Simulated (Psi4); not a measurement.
# Single-point calculation of AlH$_{3}$O

System: AlH$_{3}$O (AlH2(OH)), SMILES [H][Al]([H])[OH].
Method: FNO-MP3/def2-SVP, RHF (Psi4 1.11).

The geometry comes from this level: GFN2-xTB.

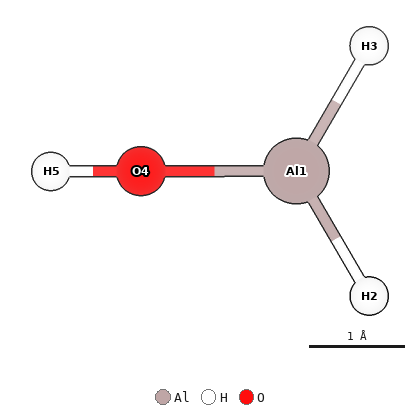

**Figure 1.** The structure as given in the input (ball-and-stick view, seen on its broad side; atoms are numbered from 1 in the order of the input). Sticks mark near contacts. Bond lengths as drawn: Al–H 1.53 Å, Al–O 1.64 Å and H–O 0.95 Å.

### The input (input.dat)
```
memory 1600 mb

molecule geom {
  0 1
  Al     0.51357087     0.85249325    -0.20649037
  H      3.39957950     0.78845043    -0.41834757
  H     -0.90899606     3.34294441    -0.58923550
  O     -1.04964838    -1.73860473     0.42832532
  H     -1.95450594    -3.24528337     0.78574812
  units au
}

set scf_type cd
set freeze_core true
set occ_tolerance 1e-05
set diis false
set qc_module ccenergy
set maxiter 60
set mp_type conv

e, wfn = energy("fno-mp3/def2-SVP", return_wfn=True)
print_variables()
```

Machine: 1 thread of Intel Xeon @ 2.50GHz (Skylake/Cascade Lake), 64 GiB of memory available, shared host.

Launched with:
```bash
psi4 -i input.dat -o output.dat -n 1
```

### What the program printed
```
Psi4 1.11 release

   => Loading Basis Set <=

    Name: DEF2-SVP
    Role: ORBITAL
    Keyword: BASIS

         ---------------------------------------------------------
                                   SCF
                              RHF Reference
                        1 Threads,   1525 MiB Core
         ---------------------------------------------------------

  ==> Geometry <==

    Molecular point group: c1
    Full point group: C1

    Geometry (in Bohr), charge = 0, multiplicity = 1:

       Center              X                  Y                   Z               Mass
    ------------   -----------------  -----------------  -----------------  -----------------
         AL           0.565567291937     0.937584891890    -0.229447541309    26.981538530000
         H            3.451575921937     0.873542071890    -0.441304741309     1.007825032230
         H           -0.856999638063     3.428036051890    -0.612192671309     1.007825032230
         O           -0.997651958063    -1.653513088110     0.405368148691    15.994914619570
         H           -1.902509518063    -3.160191728110     0.762790948691     1.007825032230

  Running in c1 symmetry.

  Rotational constants: A =      4.75600  B =      0.48696  C =      0.44173 [cm^-1]
  Rotational constants: A = 142581.36194  B =  14598.57979  C =  13242.71194 [MHz]
  Nuclear repulsion =   53.319648531384388

  Charge       = 0
  Multiplicity = 1
  Electrons    = 24
  Nalpha       = 12
  Nbeta        = 12

  ==> Algorithm <==

  SCF Algorithm Type is CD.
  DIIS disabled.
  MOM disabled.
  Fractional occupation disabled.
  Guess Type is SAD.
  Energy threshold   = 1.00e-08
  Density threshold  = 1.00e-08
  Integral threshold = 1.00e-12

  ==> Primary Basis <==

  Basis Set: DEF2-SVP
    Blend: DEF2-SVP
    Number of shells: 23
    Number of basis functions: 47
    Number of Cartesian functions: 49
    Spherical Harmonics?: true
    Max angular momentum: 2

  ==> Integral Setup <==

  ==> CDJK: Cholesky-decomposed J/K Matrices <==

    J tasked:                     Yes
    K tasked:                     Yes
    wK tasked:                     No
    Integrals threads:              1
    Memory [MiB]:                1144
    Algorithm:                   Core
    Integral Cache:              NONE
    Schwarz Cutoff:             1E-12
    Cholesky tolerance:      1.00E-04
    No. Cholesky vectors:         224

  Minimum eigenvalue in the overlap matrix is 1.8246110960E-02.
  Reciprocal condition number of the overlap matrix is 4.7056267071E-03.
    Using symmetric orthogonalization.

  ==> Pre-Iterations <==

  SCF Guess: Superposition of Atomic Densities via on-the-fly atomic UHF (no occupation information).

   -------------------------
    Irrep   Nso     Nmo
   -------------------------
     A         47      47
   -------------------------
    Total      47      47
   -------------------------

  ==> Iterations <==

                        Total Energy        Delta E     RMS |[F,P]|

   @RHF iter SAD:  -317.53061447984430   -3.17531e+02   0.00000e+00
   @RHF iter   1:  -318.33688031794179   -8.06266e-01   1.00724e-02 ADIIS
   @RHF iter   2:  -318.38894967376808   -5.20694e-02   6.64816e-03 ADIIS
   @RHF iter   3:  -318.41925533804908   -3.03057e-02   2.47616e-03 ADIIS
   @RHF iter   4:  -318.42201221154880   -2.75687e-03   1.65257e-03 ADIIS
   @RHF iter   5:  -318.42409656794882   -2.08436e-03   2.71276e-04 ADIIS
   @RHF iter   6:  -318.42394098317578    1.55585e-04   5.23641e-04 ADIIS
   @RHF iter   7:  -318.42411873658943   -1.77753e-04   2.18476e-04 ADIIS
   @RHF iter   8:  -318.42414555574800   -2.68192e-05   1.17350e-04 ADIIS
   @RHF iter   9:  -318.42415257525789   -7.01951e-06   7.03711e-05
   @RHF iter  10:  -318.42415494011840   -2.36486e-06   4.70837e-05
   @RHF iter  11:  -318.42415591842774   -9.78309e-07   3.09849e-05
   @RHF iter  12:  -318.42415634278638   -4.24359e-07   2.06868e-05
   @RHF iter  13:  -318.42415652937973   -1.86593e-07   1.37137e-05
   @RHF iter  14:  -318.42415661169707   -8.23173e-08   9.13032e-06
   @RHF iter  15:  -318.42415664806293   -3.63659e-08   6.06461e-06
   @RHF iter  16:  -318.42415666413166   -1.60687e-08   4.03381e-06
   @RHF iter  17:  -318.42415667123328   -7.10162e-09   2.68091e-06
   @RHF iter  18:  -318.42415667437206   -3.13878e-09   1.78263e-06
   @RHF iter  19:  -318.42415667575904   -1.38698e-09   1.18497e-06
   @RHF iter  20:  -318.42415667637175   -6.12715e-10   7.87841e-07
   @RHF iter  21:  -318.42415667664295   -2.71200e-10   5.23739e-07
   @RHF iter  22:  -318.42415667676295   -1.19996e-10   3.48199e-07
   @RHF iter  23:  -318.42415667681570   -5.27507e-11   2.31481e-07
   @RHF iter  24:  -318.42415667683929   -2.35900e-11   1.53894e-07
   @RHF iter  25:  -318.42415667684969   -1.04023e-11   1.02309e-07
   @RHF iter  26:  -318.42415667685395   -4.26326e-12   6.80168e-08
   @RHF iter  27:  -318.42415667685617   -2.21689e-12   4.52180e-08
   @RHF iter  28:  -318.42415667685680   -6.25278e-13   3.00615e-08
   @RHF iter  29:  -318.42415667685771   -9.09495e-13   1.99852e-08
   @RHF iter  30:  -318.42415667685765    5.68434e-14   1.32864e-08
   @RHF iter  31:  -318.42415667685793   -2.84217e-13   8.83292e-09
  Energy and wave function converged.

  ==> Post-Iterations <==

    Orbital Energies [Eh]
    ---------------------

    Doubly Occupied:

       1A    -58.438985     2A    -20.526424     3A     -4.876998
       4A     -3.195919     5A     -3.194710     6A     -3.192484
       7A     -1.282775     8A     -0.723555     9A     -0.514647
      10A     -0.513851    11A     -0.504285    12A     -0.413281

    Virtual:

      13A      0.080886    14A      0.136103    15A      0.172120
      16A      0.229933    17A      0.240312    18A      0.270017
      19A      0.459184    20A      0.487060    21A      0.546188
      22A      0.605609    23A      0.668058    24A      0.678869
      25A      0.691836    26A      0.822057    27A      0.975003
      28A      1.155396    29A      1.239225    30A      1.286515
      31A      1.327065    32A      1.359389    33A      1.694084
      34A      1.794594    35A      1.838819    36A      1.873928
      37A      1.966963    38A      1.967759    39A      2.047603
      40A      2.317167    41A      2.509828    42A      2.714667
      43A      3.001857    44A      3.014301    45A      3.374882
      46A      3.415668    47A      4.167164

    Final Occupation by Irrep:
              A
    DOCC [    12 ]
    NA   [    12 ]
    NB   [    12 ]

  @RHF Final Energy:  -318.42415667685793

   => Energetics <=

    Nuclear Repulsion Energy =             53.3196485313843880
    One-Electron Energy =                -548.7317819394455682
    Two-Electron Energy =                 176.9879767312033323
    Total Energy =                       -318.4241566768578764

Computation Completed

Properties will be evaluated at   0.000000,   0.000000,   0.000000 [a0]

Properties computed using the SCF density matrix

 Multipole Moments:

 ------------------------------------------------------------------------------------
     Multipole            Electronic (a.u.)      Nuclear  (a.u.)        Total (a.u.)
 ------------------------------------------------------------------------------------

 L = 1.  Multiply by 2.5417464519 to convert [e a0] to [Debye]
 Dipole X            :         -0.3454385            0.0632259           -0.2822126
 Dipole Y            :         -0.5727603            0.1018853           -0.4708750
 Dipole Z            :          0.1412651           -0.0305793            0.1106858
 Magnitude           :                                                    0.5600166

 ------------------------------------------------------------------------------------

	total time  =          2 seconds =       0.03 minutes
 MINTS: Wrapper to libmints.

   Calculation information:
      Number of threads:                 1
      Number of atoms:                   5
      Number of AO shells:              23
      Number of SO shells:              23
      Number of primitives:             45
      Number of atomic orbitals:        49
      Number of basis functions:        47

      Number of irreps:                  1
      Integral cutoff                 1.00e-12
      Number of functions per irrep: [  47 ]

 OEINTS: Overlap, kinetic, potential, dipole, and quadrupole integrals
         stored in file 35.

      Computing two-electron integrals...done
      Computed 613793 non-zero two-electron integrals.
        Stored in file 33.

        *******************************************************
        *                                                     *
        *               Frozen Natural Orbitals               *
        *                                                     *
        *******************************************************

        ==> Transform (OV|OV) integrals <==

	Presorting SO-basis two-electron integrals.
	Sorting File: SO Ints (nn|nn) nbuckets = 1
	Constructing frozen core operators
	Starting first half-transformation.
	Sorting half-transformed integrals.
	First half integral transformation complete.
	Starting second half-transformation.
	Two-electron integral transformation complete.

        ==> Build MP2 amplitudes, OPDM, and NOs <==

        OS MP2 correlation energy:            -0.200130522075
        SS MP2 correlation energy:            -0.057285701696
        MP2 correlation energy:               -0.257416223771
      * MP2 total energy:                   -318.681572900629

        Cutoff for significant NO occupancy: 1.000e-05

        No. virtuals per irrep (original):  [  35 ]
        No. virtuals per irrep (truncated): [  35 ]

        Retaining 35 of 35 virtual orbitals.

	total time  =          0 seconds =       0.00 minutes

        ==> Transform all two-electron integrals <==

	Presorting SO-basis two-electron integrals.
	Sorting File: SO Ints (nn|nn) nbuckets = 1
	Constructing frozen core operators
	Starting first half-transformation.
	Sorting half-transformed integrals.
	First half integral transformation complete.
	Starting second half-transformation.
	Two-electron integral transformation complete.

	total time  =          0 seconds =       0.00 minutes

        **********************************************************
        *                                                        *
        *                   CCSD Integral Sort                   *
        *                                                        *
        **********************************************************

        CC integral sort will use                     18.17 mb

        Number of (ab|cd) temporary files:                2
        Number of (ab|ci) temporary files:                3
        Starting temporary file number:                 270

        Initial sort........done.

        Sort (IJ|KL)........done.
        Sort (IJ|KA) 1/2....done.
        Sort (IJ|KA) 2/2....done.
        Sort (IA|JB)........done.
        Sort (IJ|AB)........done.
        Sort (IA|BC) 1/3....done.
        Sort (IA|BC) 2/3....done.
        Sort (IA|BC) 3/3....done.
        Sort (AB|CD) 1/2....done.
        Sort (AB|CD) 2/2....done.

	total time  =          0 seconds =       0.00 minutes

        *****************************************************
        *                                                   *
        *                        MP3                        *
        *                                                   *
        *****************************************************

  ==> Input parameters <==

        Freeze core orbitals?                 yes
        Use frozen natural orbitals?          yes
        r_convergence:                  1.000e-07
        e_convergence:                  1.000e-06
        Number of DIIS vectors:                 8
        Number of frozen core orbitals:         6
        Number of active occupied orbitals:     6
        Number of active virtual orbitals:     35
        Number of frozen virtual orbitals:      0

  ==> Memory <==

        available memory =                           1525.88 mb
        minimum memory requirements for QCISD =         1.03 mb
        (T) algorithm:                                  0.74 mb (low-memory)
        memory requirements for QCISD(T) =              0.74 mb

  ==> Define tiling <==

        v(ab,cd) diagrams will be evaluated in   1 blocks.
        v(ab,ci) diagrams will be evaluated in   1 blocks over ov2.
        v(ab,ci) diagrams will be evaluated in   1 blocks over ov.

  Allocate cpu memory (     4.06 mb).....done.
  Initialize cpu memory..................done.

  ==>   MP3   <==

        1st-order doubles amplitudes...............done.
        MP2 energy.................................done.
        MP3 energy.................................done.

        OS MP2 FNO correction:               -0.000000000000
        SS MP2 FNO correction:                0.000000000000
        MP2 FNO correction:                  -0.000000000000

        OS MP2 correlation energy:            -0.200130522075
        SS MP2 correlation energy:            -0.057285701696
        MP2 correlation energy:               -0.257416223771
      * MP2 total energy:                   -318.681572900629

        OS MP2.5 correlation energy:          -0.209275531019
        SS MP2.5 correlation energy:          -0.054787400759
        MP2.5 correlation energy:             -0.264062931778
      * MP2.5 total energy:                 -318.688219608636

        OS MP3 correlation energy:            -0.218420539962
        SS MP3 correlation energy:            -0.052289099822
        MP3 correlation energy:               -0.270709639784
      * MP3 total energy:                   -318.694866316642

	total time  =          0 seconds =       0.00 minutes

        ==> Resort (ov|vv) integrals for low-memory (T) computation <==

	total time  =          0 seconds =       0.00 minutes

  Variable Map:
  ----------------------------------------------------------------------------
  "CURRENT CORRELATION ENERGY"             =>      -0.270709639784
  "CURRENT ENERGY"                         =>    -318.694866316642
  "CURRENT REFERENCE ENERGY"               =>    -318.424156676858
  "DD SOLVATION ENERGY"                    =>       0.000000000000
  "HF KINETIC ENERGY"                      =>     318.283981924100
  "HF POTENTIAL ENERGY"                    =>    -636.708138600958
  "HF TOTAL ENERGY"                        =>    -318.424156676858
  "HF VIRIAL RATIO"                        =>       2.000440407814
  "MP2 CORRELATION ENERGY"                 =>      -0.257416223771
  "MP2 DOUBLES ENERGY"                     =>      -0.257416223771
  "MP2 OPPOSITE-SPIN CORRELATION ENERGY"   =>      -0.200130522075
  "MP2 SAME-SPIN CORRELATION ENERGY"       =>      -0.057285701696
  "MP2 SINGLES ENERGY"                     =>       0.000000000000
  "MP2 TOTAL ENERGY"                       =>    -318.681572900629
  "MP2.5 CORRELATION ENERGY"               =>      -0.264062931778
  "MP2.5 DOUBLES ENERGY"                   =>      -0.264062931778
  "MP2.5 OPPOSITE-SPIN CORRELATION ENERGY" =>      -0.209275531019
  "MP2.5 SAME-SPIN CORRELATION ENERGY"     =>      -0.054787400759
  "MP2.5 SINGLES ENERGY"                   =>       0.000000000000
  "MP2.5 TOTAL ENERGY"                     =>    -318.688219608636
  "MP3 CORRELATION ENERGY"                 =>      -0.270709639784
  "MP3 DOUBLES ENERGY"                     =>      -0.270709639784
  "MP3 OPPOSITE-SPIN CORRELATION ENERGY"   =>      -0.218420539962
  "MP3 SAME-SPIN CORRELATION ENERGY"       =>      -0.052289099822
  "MP3 SINGLES ENERGY"                     =>       0.000000000000
  "MP3 TOTAL ENERGY"                       =>    -318.694866316642
  "NUCLEAR REPULSION ENERGY"               =>      53.319648531384
  "ONE-ELECTRON ENERGY"                    =>    -548.731781939446
  "PCM POLARIZATION ENERGY"                =>       0.000000000000
  "PE ENERGY"                              =>       0.000000000000
  "SCF ITERATION ENERGY"                   =>    -318.424156676858
  "SCF ITERATIONS"                         =>      31.000000000000
  "SCF TOTAL ENERGY"                       =>    -318.424156676858
  "TWO-ELECTRON ENERGY"                    =>     176.987976731203

  Array Variable Map:
  ----------------------------------------------------------------------------
  "CURRENT DIPOLE"                         =>      -0.282212631932 ... 0.110685777924 1 by 3
  "SCF DIPOLE"                             =>      -0.282212631932 ... 0.110685777924 1 by 3
  "SCF TOTAL ENERGIES"                     =>    -317.530614479844 ... -318.424156676858 1 by 32

    Psi4 run time: 0:00:02.04
```

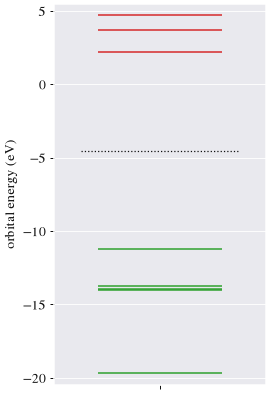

**Figure 2.** Orbital energies near the frontier (SCF reference); the dotted line parts filled from empty levels, and levels within 0.02 eV of each other stand side by side. Highest filled −11.25 eV, lowest empty 2.20 eV, 13.45 eV apart.

### Results in brief

| quantity | value |
| --- | --- |
| outcome | converged |
| total energy | −318.694866 hartree |
| SCF energy | −318.424157 hartree |
| MP2 energy | −318.681573 hartree |
| correlation energy | −0.270710 hartree |
| basis functions | 47 |
| HOMO of the SCF reference | −11.25 eV |
| LUMO of the SCF reference | 2.20 eV |
| wall time | 3.6 s |
| peak memory | 0.23 GiB |

Settings chosen away from the usual ones: diis set to false; qc_module set to ccenergy.
